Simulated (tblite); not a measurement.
**Run report: CHF$_{4}$NO$_{4}$S$_{2}$, geometry relaxation**

- system: CHF$_{4}$NO$_{4}$S$_{2}$
- method: GFN2-xTB geometry optimisation, gas phase (tblite 0.8.0)

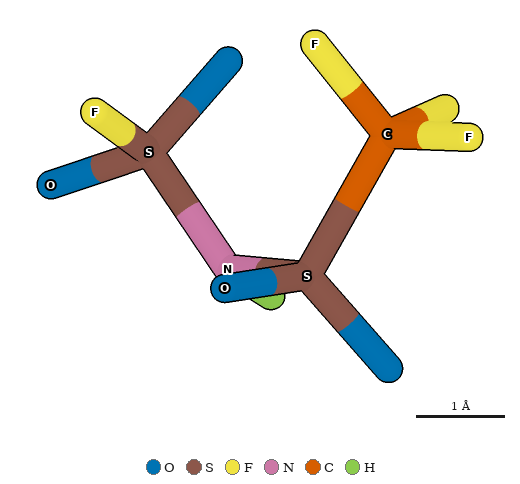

Figure 1. The input geometry (stick view, seen at a tilt). Bond lengths as drawn: C–F 1.36 to 1.37 Å, C–S 1.87 Å, F–S 1.59 Å, H–N 1.01 Å, N–S 1.63 to 1.66 Å and O–S 1.44 to 1.46 Å.

### The input
```
{"job": {"kind": "relax", "xc": "GFN2-xTB", "basis": "xTB"}, "charge": 0, "multiplicity": 1}
O      3.009300    -0.482300     0.781800
S      1.617100    -0.047000     0.749500
O      0.779100    -0.205800     1.917800
F      1.639800     1.502500     0.407100
N      0.875900    -0.834500    -0.475100
S     -0.448000    -0.121300    -1.185600
O      0.056400     1.028100    -1.925200
O     -1.070900    -1.203000    -1.907300
C     -1.567200     0.434700     0.204000
F     -2.783500     0.851200    -0.265300
F     -1.817300    -0.575500     1.077000
F     -1.045000     1.474300     0.900600
H      0.749900    -1.821100    -0.297000
```

The first line tells a small driver script what to run in tblite; the rest is the geometry in Å.

Command:
```bash
OMP_NUM_THREADS=1 python <driver script> task.json out
```

### The program's output
```
step      E/eV     max force
  0   -1285.44183    4.009
  1   -1285.76700    1.775
  2   -1285.81745    1.058
  3   -1285.83632    0.765
  4   -1285.86086    0.599
  5   -1285.91620    0.570
  6   -1285.92554    0.621
  7   -1285.93630    0.267
  8   -1285.94404    0.234
  9   -1285.94689    0.167
 10   -1285.94943    0.098
 11   -1285.95104    0.117
 12   -1285.95280    0.154
 13   -1285.95474    0.156
 14   -1285.95687    0.131
 15   -1285.95857    0.114
 16   -1285.95966    0.087
 17   -1285.96038    0.072
 18   -1285.96095    0.056
 19   -1285.96148    0.068
 20   -1285.96198    0.062
 21   -1285.96244    0.066
 22   -1285.96286    0.061
 23   -1285.96324    0.046
 24   -1285.96354    0.046
 25   -1285.96377    0.045
 26   -1285.96396    0.033
 27   -1285.96413    0.029
 28   -1285.96429    0.034
 29   -1285.96446    0.041
 30   -1285.96464    0.044
 31   -1285.96486    0.041
 32   -1285.96512    0.041
 33   -1285.96539    0.045
 34   -1285.96565    0.043
 35   -1285.96592    0.048
 36   -1285.96630    0.059
 37   -1285.96685    0.062
 38   -1285.96748    0.075
 39   -1285.96805    0.065
 40   -1285.96849    0.053
 41   -1285.96889    0.056
 42   -1285.96931    0.057
 43   -1285.96982    0.062
 44   -1285.97026    0.060
 45   -1285.97062    0.068
 46   -1285.97102    0.065
 47   -1285.97141    0.048
 48   -1285.97173    0.054
 49   -1285.97217    0.073
 50   -1285.97310    0.149
 51   -1285.97477    0.331
 52   -1285.97839    0.385
 53   -1285.98738    0.393
 54   -1285.98025    1.100
 55   -1285.99375    0.544
 56   -1285.99940    0.591
 57   -1286.01226    0.324
 58   -1286.01722    0.388
 59   -1286.02473    0.357
 60   -1286.04426    0.391
 61   -1286.04855    0.367
 62   -1286.05336    0.290
 63   -1286.05793    0.200
 64   -1286.06432    0.138
 65   -1286.06980    0.168
 66   -1286.07277    0.211
 67   -1286.07744    0.396
 68   -1286.08695    0.574
 69   -1286.10708    0.681
 70   -1286.13000    0.434
 71   -1286.14260    0.908
 72   -1286.15492    0.554
 73   -1286.16771    0.482
 74   -1286.17763    0.525
 75   -1286.18904    0.354
 76   -1286.19994    0.284
 77   -1286.20425    0.187
 78   -1286.20706    0.130
 79   -1286.20963    0.185
 80   -1286.21189    0.135
 81   -1286.21352    0.109
 82   -1286.21467    0.086
 83   -1286.21596    0.082
 84   -1286.21756    0.107
 85   -1286.21928    0.112
 86   -1286.22087    0.094
 87   -1286.22228    0.098
 88   -1286.22341    0.103
 89   -1286.22421    0.110
 90   -1286.22475    0.102
 91   -1286.22525    0.129
 92   -1286.22579    0.136
 93   -1286.22651    0.109
 94   -1286.22706    0.065
 95   -1286.22745    0.043
 96   -1286.22770    0.071
 97   -1286.22791    0.069
 98   -1286.22811    0.045
 99   -1286.22828    0.033
100   -1286.22844    0.031
101   -1286.22862    0.054
102   -1286.22885    0.072
103   -1286.22908    0.069
104   -1286.22929    0.049
105   -1286.22946    0.037
106   -1286.22959    0.028
107   -1286.22969    0.025
108   -1286.22973    0.017
109   -1286.22974    0.014
110   -1286.22975    0.014
111   -1286.22977    0.016
112   -1286.22980    0.020
113   -1286.22983    0.016
114   -1286.22986    0.016
115   -1286.22987    0.012
116   -1286.22987    0.006
```

### Trajectory as extended XYZ (Å, eV, eV/Å), 8 of the 117 frames kept, from step=0 to step=116
```
13
Properties=species:S:1:pos:R:3:forces:R:3 step=0 energy=-1285.44183
O     3.0093   -0.4823    0.7818   -2.6920   0.8980   0.0140
S     1.6171   -0.0470    0.7495    2.4220  -1.3670   2.8870
O     0.7791   -0.2058    1.9178    1.1290   0.3780  -1.5910
F     1.6398    1.5025    0.4071   -0.3760  -0.2160  -0.5290
N     0.8759   -0.8345   -0.4751   -0.7950   0.3020  -0.4360
S    -0.4480   -0.1213   -1.1856    1.1300   0.2980  -2.8220
O     0.0564    1.0281   -1.9252   -1.1620  -1.7130   1.5890
O    -1.0709   -1.2030   -1.9073    0.1210   1.2430   0.8570
C    -1.5672    0.4347    0.2040   -1.4210   0.7630   1.6930
F    -2.7835    0.8512   -0.2653    1.4980  -0.5440   0.2800
F    -1.8173   -0.5755    1.0770    0.3900   0.8640  -1.0650
F    -1.0450    1.4743    0.9006   -0.4000  -1.0740  -0.8880
H     0.7499   -1.8211   -0.2970    0.1550   0.1670   0.0110
13
Properties=species:S:1:pos:R:3:forces:R:3 step=17 energy=-1285.96038
O     2.9765   -0.4841    0.8446   -0.0490  -0.0060   0.0530
S     1.6284   -0.0879    0.8373   -0.0380   0.0200  -0.0430
O     0.8349   -0.1260    1.9995    0.0530   0.0050  -0.0360
F     1.5429    1.3875    0.2486    0.0120  -0.0050   0.0010
N     0.8296   -0.8184   -0.4154   -0.0120   0.0050   0.0010
S    -0.4319   -0.0957   -1.2093    0.0210   0.0150   0.0100
O    -0.0086    1.0607   -1.8969    0.0410  -0.0350   0.0290
O    -1.1144   -1.1331   -1.8940   -0.0360   0.0240   0.0200
C    -1.5414    0.4429    0.2140   -0.0180  -0.0120  -0.0130
F    -2.7085    0.8128   -0.2973   -0.0310   0.0060   0.0230
F    -1.7437   -0.5918    1.0195    0.0250  -0.0170  -0.0080
F    -1.0429    1.4534    0.9003    0.0020  -0.0090  -0.0270
H     0.7748   -1.8198   -0.3686    0.0290   0.0110  -0.0100
13
Properties=species:S:1:pos:R:3:forces:R:3 step=33 energy=-1285.96539
O     2.9459   -0.5199    0.8704   -0.0200  -0.0130  -0.0040
S     1.6103   -0.0837    0.8390    0.0090   0.0100   0.0040
O     0.8150   -0.0732    1.9991   -0.0020   0.0120  -0.0090
F     1.5727    1.3829    0.2237    0.0090  -0.0160   0.0060
N     0.8047   -0.8224   -0.4018    0.0320   0.0100   0.0120
S    -0.4384   -0.0902   -1.2132    0.0270   0.0060   0.0000
O     0.0200    1.0569   -1.8934   -0.0120   0.0100   0.0110
O    -1.1361   -1.1094   -1.9090    0.0040  -0.0070   0.0190
C    -1.5412    0.4411    0.2149   -0.0240   0.0070   0.0190
F    -2.7300    0.7873   -0.2606   -0.0270  -0.0260  -0.0170
F    -1.6959   -0.6044    1.0172   -0.0110  -0.0140   0.0050
F    -1.0537    1.4609    0.8939    0.0380   0.0160  -0.0190
H     0.8223   -1.8254   -0.3976   -0.0230   0.0050  -0.0280
13
Properties=species:S:1:pos:R:3:forces:R:3 step=50 energy=-1285.97310
O     2.8612   -0.6914    0.9893   -0.0770  -0.0040  -0.0470
S     1.5966   -0.0890    0.8549    0.0210   0.0280   0.0090
O     0.7547    0.1050    1.9646    0.0610   0.0260  -0.0880
F     1.7906    1.3341    0.1600   -0.0160  -0.0700   0.0280
N     0.7753   -0.8023   -0.3865    0.0090  -0.0660   0.0510
S    -0.4653   -0.0731   -1.2037    0.1110   0.0190  -0.0970
O    -0.0245    1.1065   -1.8397    0.0130   0.0630   0.0340
O    -1.1115   -1.0867   -1.9548   -0.0530  -0.0400   0.0510
C    -1.5691    0.4165    0.2300   -0.0310  -0.0150   0.0490
F    -2.8053    0.6444   -0.1922   -0.0110   0.0160  -0.0540
F    -1.6079   -0.5879    1.0928   -0.0440  -0.0590   0.0390
F    -1.1142    1.5087    0.8103   -0.0130   0.0260   0.0030
H     0.9149   -1.7844   -0.5427    0.0300   0.0750   0.0230
13
Properties=species:S:1:pos:R:3:forces:R:3 step=66 energy=-1286.07277
O     2.7208   -0.9318    1.1649   -0.1150   0.1060   0.0100
S     1.6435   -0.0977    0.8074    0.0570  -0.0600   0.0440
O     0.8018    0.5262    1.7401   -0.0360   0.0490  -0.0280
F     2.2604    1.0644   -0.1102   -0.0210  -0.1400  -0.0430
N     0.6930   -0.8974   -0.2657    0.1530   0.0290  -0.1430
S    -0.4825   -0.0382   -1.0817    0.0610   0.0230   0.0290
O     0.0348    1.1867   -1.5601   -0.0070  -0.0030  -0.0130
O    -1.1144   -0.9508   -1.9637    0.0410   0.0750  -0.0180
C    -1.6915    0.3637    0.2958   -0.0580  -0.0420   0.0010
F    -2.8957    0.3921   -0.2702   -0.0130   0.0670   0.0680
F    -1.7027   -0.5747    1.2282    0.0640   0.0370   0.0310
F    -1.4417    1.5455    0.8181   -0.0990  -0.0830   0.0090
H     1.1700   -1.5874   -0.8207   -0.0280  -0.0580   0.0530
13
Properties=species:S:1:pos:R:3:forces:R:3 step=83 energy=-1286.21596
O     2.3811   -0.9206    1.5276   -0.0360   0.0290  -0.0340
S     1.5936   -0.0646    0.7384   -0.0070  -0.0350   0.0400
O     0.7442    0.9159    1.2730    0.0650  -0.0410   0.0160
F     2.6077    0.6419   -0.2804    0.0250   0.0300  -0.0430
N     0.6870   -0.9062   -0.3380    0.0090   0.0670  -0.0030
S    -0.4544    0.0911   -1.0559    0.0260   0.0020  -0.0040
O     0.1040    1.3481   -1.3707    0.0560   0.0090  -0.0430
O    -1.0938   -0.6746   -2.0637   -0.0060   0.0250  -0.0210
C    -1.6806    0.2844    0.3687   -0.0010   0.0060   0.0200
F    -2.8962    0.0292   -0.1074    0.0390  -0.0420   0.0280
F    -1.4144   -0.6123    1.3109   -0.0520  -0.0220   0.0230
F    -1.6928    1.4938    0.8795   -0.0540  -0.0160  -0.0280
H     1.1102   -1.6256   -0.8998   -0.0640  -0.0120   0.0500
13
Properties=species:S:1:pos:R:3:forces:R:3 step=99 energy=-1286.22828
O     2.3721   -0.9418    1.5109    0.0050  -0.0030   0.0080
S     1.6123   -0.0544    0.7306   -0.0010  -0.0100  -0.0140
O     0.7928    0.9463    1.2729   -0.0020   0.0190   0.0120
F     2.6453    0.6314   -0.2836   -0.0050   0.0150  -0.0160
N     0.6851   -0.8630   -0.3483   -0.0150   0.0090   0.0170
S    -0.4452    0.1304   -1.0656    0.0040  -0.0320   0.0000
O     0.1215    1.3881   -1.3597   -0.0010   0.0080   0.0090
O    -1.0810   -0.6231   -2.0852    0.0150   0.0220  -0.0200
C    -1.6841    0.2717    0.3590    0.0080  -0.0040   0.0020
F    -2.8763   -0.0804   -0.1118   -0.0060   0.0030   0.0140
F    -1.3635   -0.5904    1.3187   -0.0160  -0.0160   0.0080
F    -1.7788    1.4838    0.8539    0.0060   0.0130  -0.0130
H     0.9954   -1.6981   -0.8098    0.0070  -0.0260  -0.0060
13
Properties=species:S:1:pos:R:3:forces:R:3 step=116 energy=-1286.22987
O     2.4117   -0.9346    1.4856   -0.0010   0.0000   0.0020
S     1.6196   -0.0549    0.7282   -0.0010  -0.0020   0.0000
O     0.8017    0.9323    1.2973    0.0000   0.0000   0.0020
F     2.6157    0.6463   -0.3121    0.0000   0.0020  -0.0020
N     0.6752   -0.8767   -0.3280    0.0030  -0.0040  -0.0030
S    -0.4404    0.1242   -1.0583    0.0000  -0.0050  -0.0010
O     0.1337    1.3835   -1.3306    0.0000   0.0020   0.0000
O    -1.0622   -0.6155   -2.0962    0.0000   0.0010   0.0000
C    -1.6942    0.2718    0.3526    0.0000   0.0020   0.0000
F    -2.8888   -0.0631   -0.1249    0.0020  -0.0010   0.0020
F    -1.3947   -0.5903    1.3187   -0.0010  -0.0010  -0.0020
F    -1.7721    1.4886    0.8399   -0.0010   0.0020   0.0000
H     0.9903   -1.7110   -0.7898   -0.0020   0.0030   0.0020
```

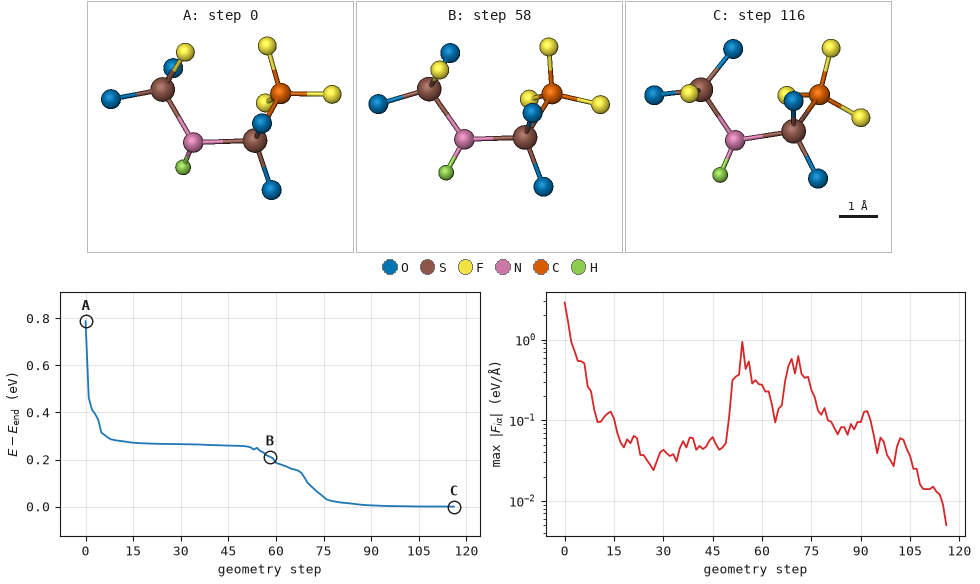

Figure 2. Frames of the relaxation (ball-and-stick view, seen at a tilt) above the curves, on which the letters mark them (steps are counted from 0).

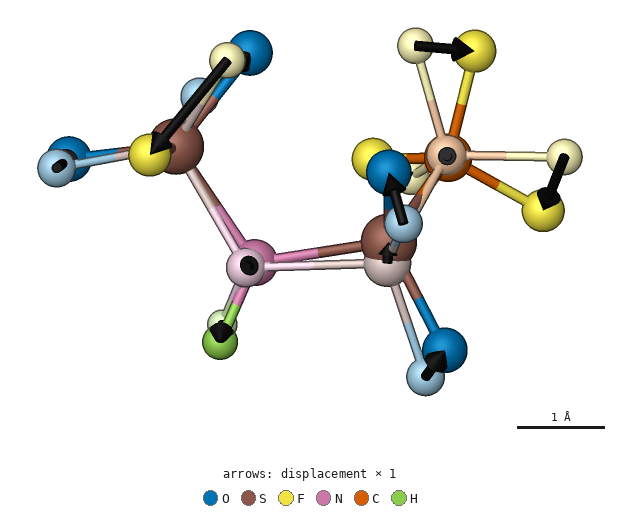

Figure 3. Start (faint) and end (solid) with the displacements as black arrows, at true length (ball-and-stick view, seen at a tilt). The two geometries are laid on each other by the best rigid fit. F4 moves most after the best rigid fit: 1.51 Å. By element the largest moves are F 1.51 Å, O 1.34 Å, H 0.50 Å, N 0.28 Å, S 0.25 Å, C 0.23 Å. Distances before and after: O1–S2 1.459 → 1.405 Å, S2–O3 1.447 → 1.403 Å, C9–F12 1.356 → 1.313 Å, C9–F10 1.369 → 1.329 Å. Among the angles that change: F4–S2–N5 108.4° → 99.2°, S2–N5–H13 113.3° → 122.2°, N5–S6–C9 106.7° → 99.4°. Over 116 geometry steps the energy falls by 0.788 eV. The largest force component goes from 2.9 to 0.005 eV/Å. (Atoms are counted from 1 in the order of the input.)

### Summary

```tsv
quantity	value
outcome	converged
total energy	−1286.2299 eV
hardware	1 CPU thread, shared host
peak memory	0.18 GiB
```
